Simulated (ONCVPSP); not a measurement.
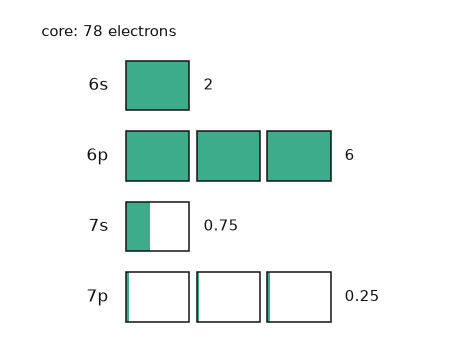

Fig. 1: The valence shells of the reference configuration: a box for each of the 2l + 1 orbitals, shaded by the share of the shell that is filled, with the electron count at the right.

Pseudopotential generation, with input and output: Fr

- system: francium (Fr, Z = 87), core [Xe] 4f14 5d10, reference valence 6s2 6p6 7s0.75 7p0.25, valence charge 9.
- method: ONCV potential, PBEsol, scalar-relativistic, made with ONCVPSP 4.0.1

### The input
```
# ATOM AND REFERENCE CONFIGURATION
# atsym  z   nc   nv     iexc    psfile
  Fr 87.00   13    4  -116133      upf
#
#   n    l    f
    1    0    2.00
    2    0    2.00
    2    1    6.00
    3    0    2.00
    3    1    6.00
    3    2   10.00
    4    0    2.00
    4    1    6.00
    4    2   10.00
    4    3   14.00
    5    0    2.00
    5    1    6.00
    5    2   10.00
    6    0    2.00
    6    1    6.00
    7    0    0.75
    7    1    0.25
#
# PSEUDOPOTENTIAL AND OPTIMIZATION
# lmax
    2
#
#   l,   rc,      ep,       ncon, nbas, qcut
    0    3.00    0.00    3    7    3.20
    1    4.00    0.00    4    8    4.10
    2    4.20    0.18    4    7    2.10
#
# LOCAL POTENTIAL
# lloc, lpopt,  rc(5),   dvloc0
    4    5    1.95    0.00
#
# VANDERBILT-KLEINMAN-BYLANDER PROJECTORs
# l, nproj, debl
    0    3    3.10
    1    2    3.50
    2    3    1.70
#
# MODEL CORE CHARGE
# icmod, fcfact, rcfact
    1    0.50    0.00
#
# LOG DERIVATIVE ANALYSIS
# epsh1, epsh2, depsh
   -3.00    5.00    0.02
#
# OUTPUT GRID
# rlmax, drl
    6.00    0.01
#
# TEST CONFIGURATIONS
# ncnf
    4
# nvcnf
#   n    l    f
    4
    6    0    2.00
    6    1    6.00
    7    0    1.00
    7    1    0.00
#
    4
    6    0    2.00
    6    1    6.00
    7    0    0.00
    7    1    0.00
#
    4
    6    0    2.00
    6    1    6.00
    7    0    0.50
    7    1    0.00
#
    4
    6    0    2.00
    6    1    5.00
    7    0    1.00
    7    1    0.00
#
```

Hardware: 1 CPU thread, shared host.

Command:
```bash
oncvpsp.x < Fr.dat > Fr.out
```

### The program's output (extracts)
```
ONCVPSP  (Optimized Norm-Conservinng Vanderbilt PSeudopotential)
scalar-relativistic version 4.0.1

#   n    l    f        energy (Ha)
    1    0    2.00    -3.7259075E+03
    2    0    2.00    -6.8162775E+02
    2    1    6.00    -5.7598592E+02
    3    0    2.00    -1.6814170E+02
    3    1    6.00    -1.3838473E+02
    3    2   10.00    -1.1039386E+02
    4    0    2.00    -4.0677126E+01
    4    1    6.00    -3.0941640E+01
    4    2   10.00    -2.0417114E+01
    4    3   14.00    -8.9896560E+00
    5    0    2.00    -8.1652265E+00
    5    1    6.00    -5.2882506E+00
    5    2   10.00    -2.1318707E+00
    6    0    2.00    -1.0631681E+00
    6    1    6.00    -4.6414386E-01
    7    0    0.75    -8.7260928E-02
    7    1    0.25    -2.8945574E-02

Reference configufation results
  iterations    27
  all-electron total energy (Ha)   -2.42524053D+04

Begin loop to  construct optimized pseudo wave functions
and semi-local pseudopoentials for all angular momenta

   Wellstate for l =  0  n = 10
     eigenvalue =   3.0127
     asymptotic potential =   3.5127
     half-point radius =  5.3792

Calculating optimized projector #   1

 for l=   0

    Fraction of norm inside rc  0.968134
    Optimizing pswf for qcut=   3.19 a_B^-1,  ecut=   5.10 Ha
    Residual kinetic energy error=  1.98D-05 Ha

    Energy error per electron        Cutoff
         Ha          eV             Ha
         0.01000     0.27211        1.44
         0.00100     0.02721        2.25
         0.00010     0.00272        3.94
         0.00001     0.00027       10.64

Calculating optimized projector #   2

 for l=   0

    Fraction of norm inside rc  0.068493
    Optimizing pswf for qcut=   3.19 a_B^-1,  ecut=   5.10 Ha
    Residual kinetic energy error=  4.01D-05 Ha

    Energy error per electron        Cutoff
         Ha          eV             Ha
         0.01000     0.27211        1.16
         0.00100     0.02721        1.91
         0.00010     0.00272        4.53
         0.00001     0.00027       10.96

Calculating optimized projector #   3

 for l=   0

    Fraction of norm inside rc  0.129793
    Optimizing pswf for qcut=   3.19 a_B^-1,  ecut=   5.10 Ha
    Residual kinetic energy error=  4.89D-02 Ha

    Energy error per electron        Cutoff
         Ha          eV             Ha
         0.01000     0.27211        7.49
         0.00100     0.02721       24.62
         0.00010     0.00272       31.64
         0.00001     0.00027       55.53

Calculating optimized projector #   1

 for l=   1

    Fraction of norm inside rc  0.968235
    Optimizing pswf for qcut=   4.10 a_B^-1,  ecut=   8.42 Ha
    Residual kinetic energy error=  9.91D-10 Ha

    Energy error per electron        Cutoff
         Ha          eV             Ha
         0.01000     0.27211        2.47
         0.00100     0.02721        3.49
         0.00010     0.00272        4.43
         0.00001     0.00027        5.17

Calculating optimized projector #   2

 for l=   1

    Fraction of norm inside rc  0.037949
    Optimizing pswf for qcut=   4.10 a_B^-1,  ecut=   8.42 Ha
    Residual kinetic energy error=  8.34D-08 Ha

    Energy error per electron        Cutoff
         Ha          eV             Ha
         0.01000     0.27211        1.22
         0.00100     0.02721        2.27
         0.00010     0.00272        3.19
         0.00001     0.00027        3.87

WARNING wellstate: moderately localized bound state found for n= 6 l=  2
WARNING scattering state with energy  0.05000000
WARNING will be used for the first projector

   Wellstate for l =  2  n =  7
     eigenvalue =   0.0500
     asymptotic potential =   0.5500
     half-point radius = 26.0535

   Wellstate for l =  2  n =  9
     eigenvalue =   1.7500
     asymptotic potential =   2.2500
     half-point radius =  6.7064

   Wellstate for l =  2  n = 11
     eigenvalue =   3.4500
     asymptotic potential =   3.9500
     half-point radius =  6.9216

Calculating optimized projector #   1

 for l=   2

    Fraction of norm inside rc  0.192585
    Optimizing pswf for qcut=   2.10 a_B^-1,  ecut=   2.21 Ha
    Residual kinetic energy error=  6.68D-04 Ha

    Energy error per electron        Cutoff
         Ha          eV             Ha
         0.01000     0.27211        1.26
         0.00100     0.02721        2.13
         0.00010     0.00272        5.46
         0.00001     0.00027        9.01

Calculating optimized projector #   2

 for l=   2

    Fraction of norm inside rc  0.273904
    Optimizing pswf for qcut=   2.10 a_B^-1,  ecut=   2.21 Ha
    Residual kinetic energy error=  4.63D-01 Ha

    Energy error per electron        Cutoff
         Ha          eV             Ha
         0.01000     0.27211        3.53
         0.00100     0.02721        7.42
         0.00010     0.00272       11.73
         0.00001     0.00027       13.68

Calculating optimized projector #   3

 for l=   2

    Fraction of norm inside rc  0.212233
    Optimizing pswf for qcut=   2.10 a_B^-1,  ecut=   2.21 Ha
    Residual kinetic energy error=  1.23D+00 Ha

    Energy error per electron        Cutoff
         Ha          eV             Ha
         0.01000     0.27211        5.60
         0.00100     0.02721        7.43
         0.00010     0.00272       16.19
         0.00001     0.00027       19.73

Construct Vanderbilt / Kleinmman-Bylander projectors

B matrix Hermiticity error, ll=   0
   1   2    5.4070E-05
   1   3   -3.3603E-04
   2   3    8.6052E-05

  Orthonormal projector coefficients  5.9909E+00  2.0045E+00  3.9648E-01

B matrix Hermiticity error, ll=   1
   1   2    1.0673E-05

  Orthonormal projector coefficients  2.6954E+00  2.4903E-01

B matrix Hermiticity error, ll=   2
   1   2   -2.4980E-05
   1   3   -6.2555E-05
   2   3   -8.2222E-05

  Orthonormal projector coefficients  3.7931E+00  1.0112E+00 -2.7165E-01

Model core correction analysis
  based on d2Exc/dn_idn_j

d2excae - all-electron derivatives

   -2.176416D-02   -1.696334D-02   -1.149664D-03   -4.915331D-04
   -1.697266D-02   -1.893035D-02   -2.415338D-03   -3.876744D-04
   -1.254774D-03   -2.991629D-03   -3.313273D-03   -1.469233D-04
   -5.187361D-04   -5.584340D-04   -3.960079D-04   -3.483727D-05

d2excps - pseudofunction derivatives with no core correction

   -3.769369D-02   -2.244945D-02   -2.337097D-03   -7.374094D-04
   -2.246028D-02   -2.155779D-02   -2.774798D-03   -5.131869D-04
   -2.443171D-03   -3.353318D-03   -3.428306D-03   -1.664807D-04
   -7.647934D-04   -6.846239D-04   -4.165443D-04   -4.066753D-05

rms 2nd derivative error    4.500792E-03

Polynomial model core charge

d2excps - pseudofunction derivatives with core correction

   -1.772493D-02   -1.499208D-02   -1.001951D-03   -4.094691D-04
   -1.500119D-02   -1.803680D-02   -2.340054D-03   -3.597727D-04
   -1.107008D-03   -2.916323D-03   -3.323700D-03   -1.462040D-04
   -4.366524D-04   -5.305323D-04   -3.953011D-04   -3.392709D-05

rms 2nd derivative error    1.248912E-03

Pseudoatom total energy  -19.959084

Diagnostic tests using Vanderbilt-Kleinman-Bylander pseudopotentials
  1 or more projectors used as specified by nproj input data

   l    rcore       rmatch      e in        delta e   norm test  slope test

   0   3.0033526   3.0945408  -1.0631681   0.0000092   1.0001482   1.0001486
   0   3.0033526   3.0945408  -0.0872609   0.0000029   1.0000533   0.9999910
   0   3.0033526   3.0945408   3.0127391   0.0002529   1.0001068   1.0001068

   1   4.0022977   4.1238161  -0.4641439   0.0000001   1.0000571   1.0000555
   1   4.0022977   4.1238161  -0.0289456   0.0000001   1.0000067   1.0000056

   2   4.2236820   4.3519222   0.0500000   0.0000001   1.0000287   1.0000287
   2   4.2236820   4.3519222   1.7500000   0.0000009   1.0000465   1.0000465
   2   4.2236820   4.3519222   3.4500000   0.0000117   1.0001890   1.0001890

 Testing for bound ghosts
   n   l    E NL Schr. Eq   E Basis Diag.   E Cutoff

   1   0       -1.063159       -1.063167     29.38
   2   0       -0.087258       -0.072214     29.38

   2   1       -0.464144       -0.464143     19.04
   3   1       -0.028945       -0.015054     19.04

   3   2       -0.015770       -0.010498     19.34

 Testing for highly-localized positive-energy ghosts
       l    <radius>/rc     E Basis Diag.   E Cutoff

       0        0.242943        3.420630     29.38  WARNING - GHOST(+)

       2        0.746474        6.659928     19.34  WARNING - GHOST(+)

Test configuration 0

   n   l     f        eae           eps        diff
   1   0  2.0000-3725.90751229
   2   0  2.0000 -681.62775408
   2   1  6.0000 -575.98591784
   3   0  2.0000 -168.14170089
   3   1  6.0000 -138.38473256
   3   2 10.0000 -110.39386246
   4   0  2.0000  -40.67712564
   4   1  6.0000  -30.94163968
   4   2 10.0000  -20.41711439
   4   3 14.0000   -8.98965601
   5   0  2.0000   -8.16522645
   5   1  6.0000   -5.28825057
   5   2 10.0000   -2.13187067
   6   0  2.0000   -1.06316811   -1.06315888    9.23D-06
   6   1  6.0000   -0.46414386   -0.46414380    6.35D-08
   7   0  0.7500   -0.08726093   -0.08725808    2.85D-06
   7   1  0.2500   -0.02894557   -0.02894547    1.04D-07

    Total energies and differences
      AE_ref= -2.42524053D+04  AE_tst= -2.42524053D+04  dif=  0.00D+00
      PS_ref= -1.99590837D+01  PS_tst= -1.99590837D+01  dif=  1.08D-12
      PSP excitation error= -1.08D-12

Test configuration 1

   n   l     f        eae           eps        diff
   1   0  2.0000-3725.89292583
   2   0  2.0000 -681.61315925
   2   1  6.0000 -575.97132875
   3   0  2.0000 -168.12708931
   3   1  6.0000 -138.37012183
   3   2 10.0000 -110.37925153
   4   0  2.0000  -40.66251118
   4   1  6.0000  -30.92702658
   4   2 10.0000  -20.40250219
   4   3 14.0000   -8.97504346
   5   0  2.0000   -8.15062782
   5   1  6.0000   -5.27366543
   5   2 10.0000   -2.11730889
   6   0  2.0000   -1.04856500   -1.04846941    9.56D-05
   6   1  6.0000   -0.44997080   -0.45000831   -3.75D-05
   7   0  1.0000   -0.07974543   -0.07973821    7.22D-06

    Total energies and differences
      AE_ref= -2.42524053D+04  AE_tst= -2.42524199D+04  dif= -1.46D-02
      PS_ref= -1.99590837D+01  PS_tst= -1.99736574D+01  dif= -1.46D-02
      PSP excitation error= -3.66D-06

Test configuration 2

   n   l     f        eae           eps        diff
   1   0  2.0000-3726.08800031
   2   0  2.0000 -681.80819298
   2   1  6.0000 -576.16634395
   3   0  2.0000 -168.32215060
   3   1  6.0000 -138.56517940
   3   2 10.0000 -110.57431086
   4   0  2.0000  -40.85754523
   4   1  6.0000  -31.12204959
   4   2 10.0000  -20.59751623
   4   3 14.0000   -9.17005460
   5   0  2.0000   -8.34547495
   5   1  6.0000   -5.46841937
   5   2 10.0000   -2.31187002
   6   0  2.0000   -1.24264738   -1.24306314   -4.16D-04
   6   1  6.0000   -0.64120160   -0.64113582    6.58D-05

    Total energies and differences
      AE_ref= -2.42524053D+04  AE_tst= -2.42522740D+04  dif=  1.31D-01
      PS_ref= -1.99590837D+01  PS_tst= -1.98277138D+01  dif=  1.31D-01
      PSP excitation error= -1.49D-05

Test configuration 3

   n   l     f        eae           eps        diff
   1   0  2.0000-3725.98442620
   2   0  2.0000 -681.70464425
   2   1  6.0000 -576.06280693
   3   0  2.0000 -168.21858461
   3   1  6.0000 -138.46161576
   3   2 10.0000 -110.47074608
   4   0  2.0000  -40.75399664
   4   1  6.0000  -31.01850798
   4   2 10.0000  -20.49398029
   4   3 14.0000   -9.06652049
   5   0  2.0000   -8.24204451
   5   1  6.0000   -5.36504755
   5   2 10.0000   -2.20861867
   6   0  2.0000   -1.13973534   -1.13982538   -9.00D-05
   6   1  6.0000   -0.54016417   -0.54015739    6.78D-06
   7   0  0.5000   -0.14481288   -0.14481269    1.88D-07

    Total energies and differences
      AE_ref= -2.42524053D+04  AE_tst= -2.42523640D+04  dif=  4.13D-02
      PS_ref= -1.99590837D+01  PS_tst= -1.99177681D+01  dif=  4.13D-02
      PSP excitation error= -5.11D-06

Test configuration 4

   n   l     f        eae           eps        diff
   1   0  2.0000-3726.25494372
   2   0  2.0000 -681.97344776
   2   1  6.0000 -576.33176611
   3   0  2.0000 -168.48647165
   3   1  6.0000 -138.72950872
   3   2 10.0000 -110.73863590
   4   0  2.0000  -41.02115835
   4   1  6.0000  -31.28558108
   4   2 10.0000  -20.76095613
   4   3 14.0000   -9.33340552
   5   0  2.0000   -8.50693992
   5   1  6.0000   -5.62932428
   5   2 10.0000   -2.47075471
   6   0  2.0000   -1.38021893   -1.38488955   -4.67D-03
   6   1  5.0000   -0.75768079   -0.76082361   -3.14D-03
   7   0  1.0000   -0.27470617   -0.27469135    1.48D-05

    Total energies and differences
      AE_ref= -2.42524053D+04  AE_tst= -2.42518202D+04  dif=  5.85D-01
      PS_ref= -1.99590837D+01  PS_tst= -1.93721401D+01  dif=  5.87D-01
      PSP excitation error= -1.80D-03
```

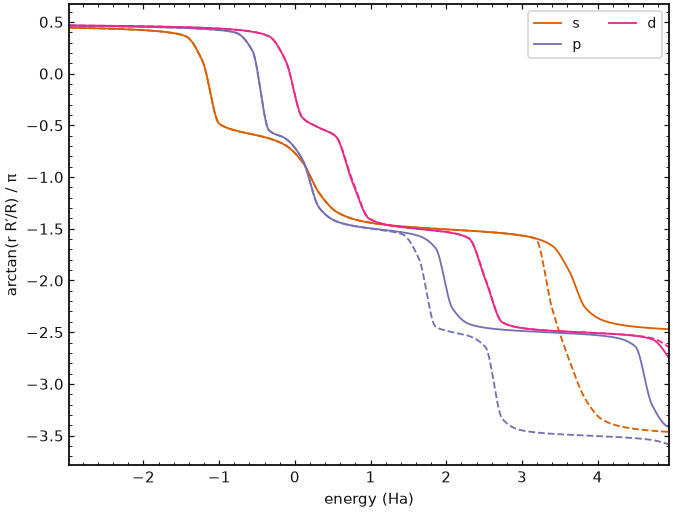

Fig. 2: Unwrapped phase arctan(r R′/R) in units of π against energy, all-electron (solid) and pseudo (dashed); the pseudo phase is matched to the all-electron one at the reference energy. Here R(r) is the radial function. A near-vertical step is a level narrower than the spacing of the points behind the curves. Not drawn: f: not judged.

- Range over which the phases agree within 0.05 rad: s: up to about 3.3 Ha; p: up to about 1.4 Ha; d: up to about 0.7 Ha.
- Ghost states: Going away from the reference energies, the phases part by more than π/2 in: s at about 3.4 Ha (above its reference energy, pseudo phase lower, at the flagged ghost); p at about 1.7 Ha (above its reference energy, pseudo phase lower). Such a step is either a state that only one of the two atoms has or an ordinary level shifted in energy. The separate test gives: no bound ghost flagged; GHOST(+) flagged for s at 93.1 eV, d at 181.2 eV.

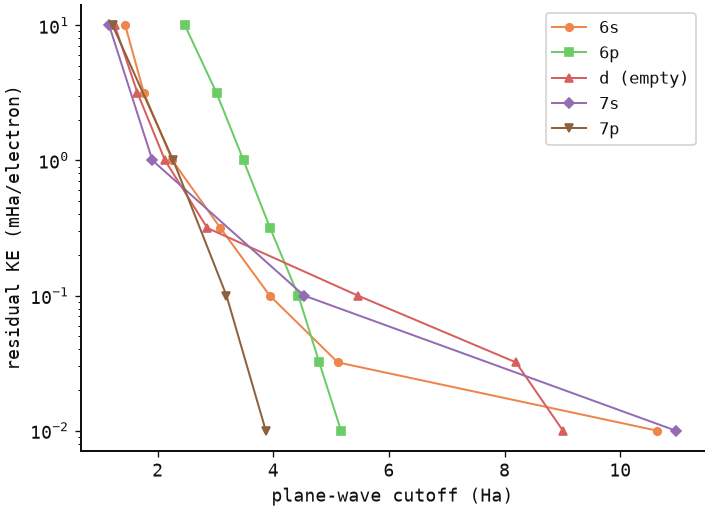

Fig. 3: Residual kinetic energy of the pseudo-waves (the first of each channel, and further valence shells) beyond the plane-wave cutoff, as the generator prints it.

- Hardest wave at 1 mHa per electron: 6p, with rc = 4.00 bohr and qcut = 4.1 1/bohr. The optimisation minimises, but can't always remove, the kinetic energy above qcut²/2 = 8.4 Ha, and a larger rc would as a rule soften the wave at some cost in transferability.
- Cutoffs for 1 mHa per electron: 6p: 3.5 Ha; 7p: 2.3 Ha; 6s: 2.3 Ha; d (empty): 2.1 Ha; 7s: 1.9 Ha.
- Cutoffs for the occupied states: 3.5 Ha for 1 mHa and 4.5 Ha for 0.1 mHa per electron. The first is set by 6p.

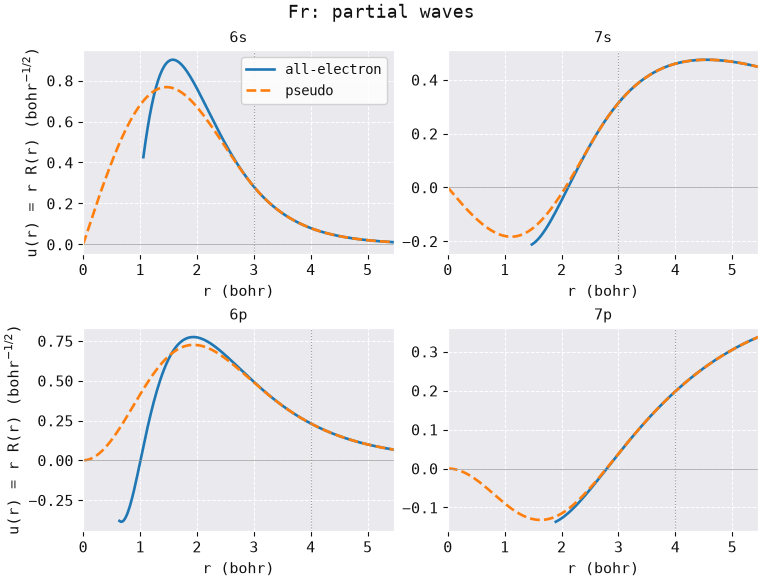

Fig. 4: All-electron valence functions (solid) with their pseudo partners (dashed). Dotted lines mark the matching radii. The innermost oscillations of some all-electron curves aren't drawn. Pseudo-waves: 6s has no node; 7s has a node at about 2.1 bohr; 6p has no node; 7p has a node at about 2.8 bohr. A node in 7s and 7p is expected, since a lower shell of the same l is also in the valence and the two must stay orthogonal.

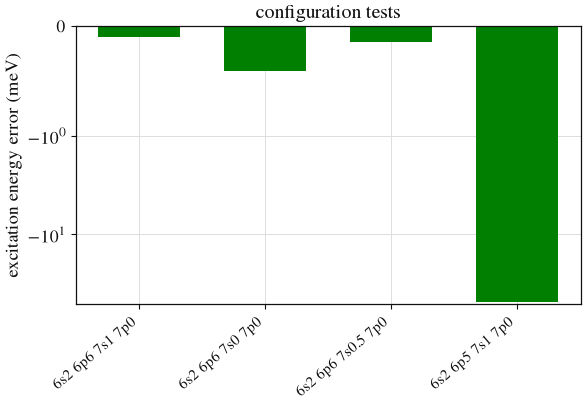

Fig. 5: Errors, all-electron minus pseudo, of the energies of valence configurations relative to the unpolarised reference 6s2 6p6 7s0.75 7p0.25.

- Worst configuration: 6s2 6p5 7s1 7p0 (charge +1): the error is -49 meV on an all-electron energy of +15.92 eV relative to the reference, or 0.31 %.
- Errors in meV: 6s2 6p6 7s1 7p0: -0.1; 6s2 6p6 7s0 7p0: -0.4; 6s2 6p6 7s0.5 7p0: -0.1; 6s2 6p5 7s1 7p0: -49.

### Key numbers

- outcome: generated, with a spurious state above the valence levels
- cutoffs needed: 3.5 Ha and 4.5 Ha (the cutoffs at which the residual kinetic energy of the hardest occupied pseudo-wave falls to 1 and 0.1 mHa per electron)
- ghost test: no bound ghost flagged; GHOST(+) flagged for s at 93.1 eV, d at 181.2 eV
- largest excitation error: -49 meV (all-electron minus pseudo) for 6s2 6p5 7s1 7p0, out of 4 test configurations
- rms error of d²Exc/dni dnj: 4.50 mHa without and 1.25 mHa with the model core
- clearest signs, in the scattering phases, of states that the all-electron atom lacks: s near 3.4 Ha
- range over which the phases arctan(r R′/R) at the test radius agree within 0.05 rad (a looser test near the poles than one of phase shifts): s: up to about 3.3 Ha; p: up to about 1.4 Ha; d: up to about 0.7 Ha; f: not judged, local potential alone
- wall time: 12 s

### Remarks

The scattering phases show an s state near 3.4 Ha, 3.5 Ha above the channel's reference energy, that the all-electron atom lacks; it spoils states at that energy. Warnings of the program, in the generation or the tests: wellstate: moderately localized bound state found for n= 6 l= 2.
